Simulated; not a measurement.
# Pt: structure types compared, part 4 of 4

Which of 2 starting structures gives the lowest energy for Pt? Each is relaxed alike.

DFT r2SCAN, scalar-relativistic, plane waves, PAW. Earlier steps stand in the parts before.

**8. The relaxation (candidate B)**

input.yaml

```yaml
crystal:
  lattice:
    - [2.608157897, 0.0, 0.0]
    - [0.0, 2.608157897, 0.0]
    - [0.0, 0.0, 2.608157897]
  atoms:
    - { symbol: Pt, position: [0.0, 0.0, 0.0] }
basis:
  ecutwfc: 500
kpoints:
  mp_grid: { grid: [22, 22, 22] }
hamiltonian:
  xc: r2scan
scf:
  occupations: { method: gaussian, width: 0.1 }
output:
  forces: true
  stress: true
  eigenvalues: true
relax:
  adjacent_minimum: "off"
  f_tol: 0.01
  max_steps: 80
  cell: { stress_tol: 0.05 }
```

Log:

```text
Warning: RAYON_NUM_THREADS=1 ignored (pool sized by the plan → 1); use --threads N
Engine: dft, x86_64-unknown-linux-gnu
Pseudopotentials: kind: paw
Pseudopotential: Pt, paw, valence charge 18, recommended cutoff 500 eV (meta_gga), Pt.paw
Functional definition: r2SCAN
  parameter k0 = 0.174
  parameter k1 = 0.065
  parameter a1 = 4.9479
  exchange = r2scan_x(k0 = k0, k1 = k1, a1 = a1)
  correlation = r2scan_c
Crystal: 1 atoms, lattice volume = 17.742 Å³
Basis set: ecut = 500 eV, 461 PW (Γ), exchange–correlation on 80×80×80 points (64 copies of the dense FFT grid, shifted against one another)
Bands: 13, of which v1, the nominal top of the filled ones, is band 9 counted from 1 (8 counted from 0)
Symmetry: 48 space group operations
Space group: Pm-3m (ITA 221), of the structure as read, at distance tolerance 2.6e-5 Å
k-points: 364 of 10648
Non-local potential: Pt, projectors of the file, l = 0: 3, l = 1: 2, l = 2: 2, l = 3: 1
PAW form: soft (Blöchl's): semilocal exchange-correlation on the pseudo side does not see the compensation charge
PAW frozen core: Pt, regenerated for the run's functional (the file was generated under x = pbe(κ = 0.804, μ = 0.2195149727645171), c = pbe(β = 0.06672455060314922))
PAW one-centre angular grid: Pt, 590 points (default); XC on 160 Gauss nodes
Initial density: superposition of atomic densities (neutral atoms: chi_scale 0, normalization atom), corrected by the library's trained network
Initial wavefunctions: pseudopotential atomic-orbital guess
Functional: x = r2scan, c = r2scan; τ floored in thin density (d = 2e-4 eV/Å³)
SCF iter   1: F=—  HF=-12536.354674 eV  |F-HF|=—  |Δ(HF+E_count)|=         —  Δρ=1.38e-2  dr2=2.50e-2  dr2_τ=1.92e-2  ethr=1.77e-3  ⟨swp⟩=4.9  Hψ=25302  notcnv=0
preconditioner: auto → none  [metal: Δε(μ)=0.011 eV  Ē_g=13.795 eV  σ=0.100 eV  W_gap=0.06  n_scr=6 (ndim 8)  ℏωp=27.9 eV  f_vac=0.000  D(μ)=1.39/eV (n_scr^D=18)  sad-step TF]
SCF iter   2: F=—  HF=-12536.360919 eV  |F-HF|=—  |Δ(HF+E_count)|=   6.24e-3  Δρ=6.59e-3  dr2=4.89e-3  dr2_τ=6.57e-4  ethr=1.39e-4  ⟨swp⟩=2.0  Hψ=8544  notcnv=0  defer=57
SCF iter   3: F=—  HF=-12536.360686 eV  |F-HF|=—  |Δ(HF+E_count)|=   2.33e-4  Δρ=8.86e-4  dr2=6.30e-5  dr2_τ=9.20e-6  ethr=2.72e-5  ⟨swp⟩=2.1  Hψ=6077  notcnv=0  defer=57
SCF iter   4: F=—  HF=-12536.360733 eV  |F-HF|=—  |Δ(HF+E_count)|=   4.70e-5  Δρ=1.23e-4  dr2=1.51e-6  dr2_τ=3.02e-7  ethr=3.50e-7  ⟨swp⟩=2.1  Hψ=6307  notcnv=0  defer=57
iter 5 did not close the SCF: its close was put off for the readings that it lacked (scf_convergence_deferred on its scf_iter line)
SCF iter   5: F=-12536.360734 eV  HF=-12536.360734 eV  |F-HF|=2.62e-8  |Δ(HF+E_count)|=   1.02e-6  Δρ=2.29e-5  dr2=2.24e-8  dr2_τ=9.72e-9  ethr=8.40e-9  ⟨swp⟩=2.1  Hψ=7072  notcnv=0  defer=57
SCF iter   6: F=-12536.360734 eV  HF=-12536.360734 eV  |F-HF|=1.12e-9  |Δ(HF+E_count)|=   3.17e-8  Δρ=4.54e-6  dr2=2.33e-9  dr2_τ=3.30e-10  ethr=1.24e-10  ⟨swp⟩=2.8  Hψ=17233  notcnv=0
SCF 1 converged in 6 iterations: F = -12536.360734 eV  dr2 = 2.33e-9
relax step   1: F+E_penalty+E_count = -12536.36073423 eV  Δ(F+E_penalty+E_count) = +0.000e0 eV  max|allowed force component| = 0.000e0 eV/Å  Δτ_max = 0.0000 Å  P = -1.092 GPa  Ω = 17.742 Å³  (6 SCF iters, dr2 threshold 1.00e-7 eV, accepted)
Crystal: 1 atoms, lattice volume = 17.533 Å³
Initial density: handed on by an earlier stage of this run
Initial wavefunctions: those handed on with the density
iter 1 solved again at ethr=1.52e-6 eV; its pass at ethr=3.10e-3 eV (dr2=2.74e-4 eV) is discarded
SCF iter   1: F=—  HF=-12536.355908 eV  |F-HF|=—  |Δ(HF+E_count)|=         —  Δρ=1.36e-3  dr2=2.98e-4  dr2_τ=5.02e-3  ethr=1.52e-6  ⟨swp⟩=2.0  Hψ=31808  notcnv=0
preconditioner: auto → none  [metal: Δε(μ)=0.006 eV  Ē_g=13.879 eV  σ=0.100 eV  W_gap=0.03  n_scr=6 (ndim 8)  ℏωp=28.0 eV  f_vac=0.000  D(μ)=1.35/eV (n_scr^D=18)]
SCF iter   2: F=—  HF=-12536.360735 eV  |F-HF|=—  |Δ(HF+E_count)|=   4.83e-3  Δρ=1.14e-3  dr2=2.22e-4  dr2_τ=4.52e-5  ethr=1.52e-6  ⟨swp⟩=2.1  Hψ=7592  notcnv=0
SCF iter   3: F=—  HF=-12536.360668 eV  |F-HF|=—  |Δ(HF+E_count)|=   6.72e-5  Δρ=4.31e-4  dr2=2.44e-5  dr2_τ=3.14e-6  ethr=1.23e-6  ⟨swp⟩=2.1  Hψ=6395  notcnv=0
SCF iter   4: F=—  HF=-12536.360673 eV  |F-HF|=—  |Δ(HF+E_count)|=   4.46e-6  Δρ=1.98e-4  dr2=7.20e-6  dr2_τ=4.31e-7  ethr=1.36e-7  ⟨swp⟩=2.2  Hψ=7283  notcnv=0
SCF iter   5: F=—  HF=-12536.360671 eV  |F-HF|=—  |Δ(HF+E_count)|=   1.42e-6  Δρ=1.00e-4  dr2=1.84e-6  dr2_τ=6.54e-8  ethr=4.00e-8  ⟨swp⟩=1.1  Hψ=4852  notcnv=0
SCF iter   6: F=—  HF=-12536.360671 eV  |F-HF|=—  |Δ(HF+E_count)|=   4.06e-7  Δρ=4.24e-5  dr2=3.32e-7  dr2_τ=1.52e-8  ethr=1.02e-8  ⟨swp⟩=1.4  Hψ=5434  notcnv=0
SCF iter   7: F=-12536.360671 eV  HF=-12536.360671 eV  |F-HF|=4.67e-8  |Δ(HF+E_count)|=   7.54e-8  Δρ=1.88e-5  dr2=6.42e-8  dr2_τ=3.41e-9  ethr=5.56e-10  ⟨swp⟩=4.0  Hψ=14820  notcnv=0
SCF 2 converged in 7 iterations: F = -12536.360671 eV  dr2 = 6.42e-8
relax step   2: F+E_penalty+E_count = -12536.36067056 eV  Δ(F+E_penalty+E_count) = +6.367e-5 eV  max|allowed force component| = 0.000e0 eV/Å  Δτ_max = 0.0000 Å  P = +1.343 GPa  Ω = 17.533 Å³  energy of the carried Pulay correction = +7.862e-5 eV  (7 SCF iters, dr2 threshold 1.00e-7 eV, rejected (line search))
Crystal: 1 atoms, lattice volume = 17.648 Å³
iter 1 solved again at ethr=4.37e-7 eV; its pass at ethr=3.10e-3 eV (dr2=7.86e-5 eV) is discarded
SCF iter   1: F=—  HF=-12536.359625 eV  |F-HF|=—  |Δ(HF+E_count)|=         —  Δρ=7.59e-4  dr2=9.40e-5  dr2_τ=1.53e-3  ethr=4.37e-7  ⟨swp⟩=2.0  Hψ=30985  notcnv=0
preconditioner: auto → none  [metal: Δε(μ)=0.010 eV  Ē_g=13.798 eV  σ=0.100 eV  W_gap=0.06  n_scr=6 (ndim 8)  ℏωp=28.0 eV  f_vac=0.000  D(μ)=1.38/eV (n_scr^D=18)]
SCF iter   2: F=—  HF=-12536.361120 eV  |F-HF|=—  |Δ(HF+E_count)|=   1.49e-3  Δρ=6.77e-4  dr2=7.86e-5  dr2_τ=1.54e-5  ethr=4.37e-7  ⟨swp⟩=2.0  Hψ=7654  notcnv=0
SCF iter   3: F=—  HF=-12536.361095 eV  |F-HF|=—  |Δ(HF+E_count)|=   2.41e-5  Δρ=2.62e-4  dr2=9.50e-6  dr2_τ=1.17e-6  ethr=4.37e-7  ⟨swp⟩=2.1  Hψ=6404  notcnv=0
SCF iter   4: F=—  HF=-12536.361092 eV  |F-HF|=—  |Δ(HF+E_count)|=   3.46e-6  Δρ=1.26e-4  dr2=2.96e-6  dr2_τ=1.89e-7  ethr=5.28e-8  ⟨swp⟩=2.1  Hψ=7249  notcnv=0
SCF iter   5: F=—  HF=-12536.361093 eV  |F-HF|=—  |Δ(HF+E_count)|=   9.81e-7  Δρ=6.56e-5  dr2=7.95e-7  dr2_τ=2.82e-8  ethr=1.65e-8  ⟨swp⟩=1.1  Hψ=4807  notcnv=0
SCF iter   6: F=—  HF=-12536.361098 eV  |F-HF|=—  |Δ(HF+E_count)|=   5.16e-6  Δρ=2.80e-5  dr2=1.45e-7  dr2_τ=6.64e-9  ethr=4.42e-9  ⟨swp⟩=1.4  Hψ=5396  notcnv=0
SCF iter   7: F=—  HF=-12536.361098 eV  |F-HF|=—  |Δ(HF+E_count)|=   3.26e-8  Δρ=1.29e-5  dr2=3.03e-8  dr2_τ=1.66e-9  ethr=8.08e-10  ⟨swp⟩=1.1  Hψ=4886  notcnv=0
SCF iter   8: F=—  HF=-12536.361098 eV  |F-HF|=—  |Δ(HF+E_count)|=   7.84e-9  Δρ=3.79e-6  dr2=2.63e-9  dr2_τ=1.47e-10  ethr=1.68e-10  ⟨swp⟩=2.3  Hψ=6444  notcnv=0
SCF iter   9: F=—  HF=-12536.361098 eV  |F-HF|=—  |Δ(HF+E_count)|=  6.91e-10  Δρ=9.44e-7  dr2=1.58e-10  dr2_τ=9.75e-12  ethr=1.46e-11  ⟨swp⟩=2.4  Hψ=6577  notcnv=0
SCF iter  10: F=-12536.361098 eV  HF=-12536.361098 eV  |F-HF|=0.00e0  |Δ(HF+E_count)|=  5.46e-11  Δρ=2.43e-8  dr2=2.84e-14  dr2_τ=4.99e-14  ethr=1.00e-12  ⟨swp⟩=4.0  Hψ=21518  notcnv=0
SCF 3 converged in 10 iterations: F = -12536.361098 eV  dr2 = 2.84e-14
relax step   3: F+E_penalty+E_count = -12536.36109806 eV  Δ(F+E_penalty+E_count) = -3.638e-4 eV  max|allowed force component| = 0.000e0 eV/Å  Δτ_max = 0.0000 Å  P = -0.017 GPa  Ω = 17.648 Å³  energy of the carried Pulay correction = +3.538e-5 eV  (10 SCF iters, accepted)
Initial wavefunctions: pseudopotential atomic-orbital guess (no wavefunctions were taken with the density)
iter 1 solved again at ethr=3.26e-9 eV; its pass at ethr=3.10e-3 eV (dr2=5.87e-7 eV) is discarded
SCF iter   1: F=—  HF=-12536.361067 eV  |F-HF|=—  |Δ(HF+E_count)|=         —  Δρ=1.19e-5  dr2=3.14e-9  dr2_τ=3.81e-8  ethr=3.26e-9  ⟨swp⟩=3.8  Hψ=40796  notcnv=0
preconditioner: auto → none  [metal: Δε(μ)=0.004 eV  Ē_g=13.800 eV  σ=0.100 eV  W_gap=0.02  n_scr=6 (ndim 8)  ℏωp=28.0 eV  f_vac=0.000  D(μ)=1.37/eV (n_scr^D=18)]
SCF iter   2: F=—  HF=-12536.361067 eV  |F-HF|=—  |Δ(HF+E_count)|=   3.09e-9  Δρ=5.72e-6  dr2=6.82e-10  dr2_τ=8.72e-10  ethr=1.74e-11  ⟨swp⟩=2.3  Hψ=7005  notcnv=0
SCF iter   3: F=—  HF=-12536.361067 eV  |F-HF|=—  |Δ(HF+E_count)|=  8.88e-10  Δρ=9.47e-7  dr2=1.19e-10  dr2_τ=4.08e-11  ethr=3.79e-12  ⟨swp⟩=2.1  Hψ=6645  notcnv=0
SCF iter   4: F=-12536.361067 eV  HF=-12536.361067 eV  |F-HF|=1.82e-12  |Δ(HF+E_count)|=  1.46e-11  Δρ=2.25e-7  dr2=1.27e-12  dr2_τ=2.30e-12  ethr=1.00e-12  ⟨swp⟩=4.0  Hψ=21796  notcnv=0
SCF 4 converged in 4 iterations: F = -12536.361067 eV  dr2 = 1.27e-12
relax step   4: F+E_penalty+E_count = -12536.36106653 eV  Δ(F+E_penalty+E_count) = +3.154e-5 eV  max|allowed force component| = 0.000e0 eV/Å  Δτ_max = 0.0000 Å  P = -0.018 GPa  Ω = 17.648 Å³  stress off target by 1.80e-2 GPa  SCF on the basis re-selected at this cell (its energy is not comparable with the rows above)  (4 SCF iters)
basis re-selected at this cell: Δ(F+E_penalty+E_count) = +3.154e-5 eV, ΔP = -0.001 GPa vs the last step (what re-selecting the basis moved, of the pressure what is left beyond the Pulay correction that the steps carried, after the strain that the cell walked since its last selection, with what the two solves' SCF thresholds leave and, on support functions, any second-order correction that the steps lacked; it is no measure of the basis error at this ecutwfc). This SCF's stress stands 1.80e-2 GPa from its target on what of the cell is left free (relax.cell.stress_tol is 5.00e-2 GPa) and its largest allowed force component is 0.00e0 eV/Å (relax.f_tol is 1.00e-2 eV/Å): within both
SCF converged after 4 iterations
Free energy (F): -12536.361067 eV
Harris-Foulkes:  -12536.361067 eV  (|F-HF|=1.82e-12)
Internal energy: -12536.354195 eV  (E = F + TS)
E sigma→0 (E₀):  -12536.357631 eV
Entropy (-TS):   -0.006871 eV (-6.871 meV/atom)
Fermi energy:    18.680777 eV
--- Per-component energies (eV) ---
  E_band       = -218.401693
  E_kinetic    = 638.447539
  E_local      = -1764.319034  (includes V_loc(G=0)·N_el)
  E_nonlocal   = 202.519214
  E_hartree    = 659.727873
  E_xc         = -249.878723
  E_vxc        = -337.152245  (∫ρ·V_xc dr)
  E_paw        = -9480.420924  (= ΣΔE_a)
  E_vpaw       = -298.942951  (= ΣTr[D̂ρ^β])
  E_aug_tail   = 0.000125  (compensation charges beyond the density's cutoff)
  E_vtau       = 21.589917  (kinetic-family band-sum trace: ∫τ·v_τ [+ j·A + Jᵃ·Aᵃ] dr)
  E_ewald      = -2542.198770
  E_core_change = -0.231494  (= ΣΔE_core)
  E_smearing   = -0.006871  (= −TS)
  E_closure    = 0.000000  (closes the sum)
  Σ components = -12536.361067   (vs F -12536.361067, Δ=0.00e0)
--- Forces (eV/Å), atoms counted from 1 ---
  atom   1  Pt     0.00000000     0.00000000    -0.00000000
  max |Σ_I F_I| component: 4.11e-33 eV/Å
--- Stress (GPa, compression-positive) ---
       -0.017965       0.000000       0.000000
        0.000000      -0.017965       0.000000
        0.000000       0.000000      -0.017965
  P = ⅓ Tr σ = -0.0180 GPa (-0.180 kbar)
--- Band table (eV; the first three rows and the last of 364) ---
  k-point 0: bands = ["-81.4608", "-34.8330", "-34.8330", "-34.8330", "9.9546", "12.6784", "12.6784", "18.9508", "18.9508", "18.9508", "34.6971", "34.6971", "34.6971"]
  k-point 1: bands = ["-81.4602", "-34.8439", "-34.8321", "-34.8321", "10.0174", "12.6899", "12.7345", "18.8934", "18.8934", "18.9553", "34.2463", "34.8080", "34.8080"]
  k-point 2: bands = ["-81.4584", "-34.8758", "-34.8295", "-34.8295", "10.1987", "12.7236", "12.9060", "18.7294", "18.7294", "18.9683", "33.1707", "35.1302", "35.1302"]
  k-point 363: bands = ["-81.3693", "-35.2469", "-35.2469", "-35.2469", "13.5264", "13.5264", "13.5264", "20.9546", "20.9546", "29.3130", "29.3130", "29.3130", "29.3204"]
--- Relaxed structure (3 steps of the walk, 2 accepted, 1 SCFs on fresh bases) ---
  F+E_penalty+E_count = -12536.36106653 eV   max|allowed force component| = 0.000e0 eV/Å   (the final SCF, on the basis selected at the relaxed cell)
  cell:  # Å, volume = 17.6476 Å³
    - [2.6035275783544742, -1.0271626370065256e-33, 0.0]
    - [-1.0271626370065256e-33, 2.6035275783544742, 0.0]
    - [0.0, 0.0, 2.6035275783544742]
  atoms:
    - { symbol: Pt, position: [0.0, 0.0, 0.0] }
```

It took 88 s on 1 thread of an x86-64 CPU, shared host; peak memory 0.49 GiB.

The steps of the relaxation:

| step | energy from step 1 (eV/cell) | largest force component (eV/Å) | pressure (GPa) | volume (Å³) |
| --- | --- | --- | --- | --- |
| 1 | 0.0000 | 0.0000 | -1.09 | 17.74 |
| 2 | 0.0001 | 0.0000 | 1.34 | 17.53 |
| 3 | -0.0004 | 0.0000 | -0.02 | 17.65 |
| 4 | -0.0003 | 0.0000 | -0.02 | 17.65 |

Step 1 is the start. Step 4 repeats the geometry before it on a plane-wave basis chosen anew for that cell, so its energy need not be comparable with the rows above.

|  | before | after | change |
| --- | --- | --- | --- |
| a (Å) | 2.608 | 2.604 | -0.2 % |
| b (Å) | 2.608 | 2.604 | -0.2 % |
| c (Å) | 2.608 | 2.604 | -0.2 % |
| volume (Å³/atom) | 17.74 | 17.65 | -0.5 % |
| shortest distance (Å) | 2.608 | 2.604 | -0.2 % |
| space group (0.01 Å) | Pm-3m | Pm-3m | same |

Forces and stress were held to the start's 48 operations: a distortion of lower symmetry was not tested.

**9. What came out**

This closing draws on all 4 parts. Changes of volume or cell count from the first structure of part 1.

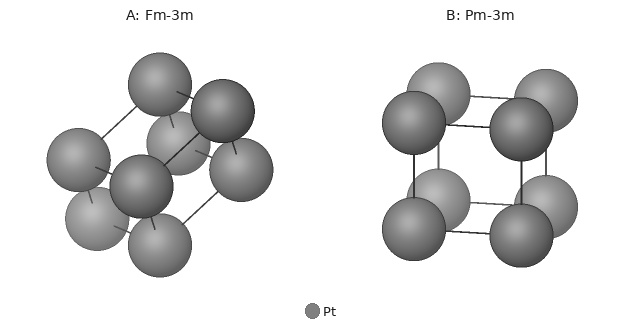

The relaxed structures, one cell each, at one scale.

```
candidate                               start  space group at the end  atoms  volume (Å³/atom)  energy above the lowest (meV/atom)  gap on the mesh (eV)
        A  alpha-mercury type (R-3m, No. 166)                   Fm-3m      1             15.29                                 0.0                  0.00
        B  simple cubic type (Pm-3m, No. 221)                   Pm-3m      1             17.65                               428.6                  0.00
```

What this shows: A (Fm-3m) is lowest, 429 meV/atom under B. The ranking holds among these candidates alone. Candidate A ended in another space group than at the start: R-3m to Fm-3m. Spin-orbit coupling is left out for Pt.
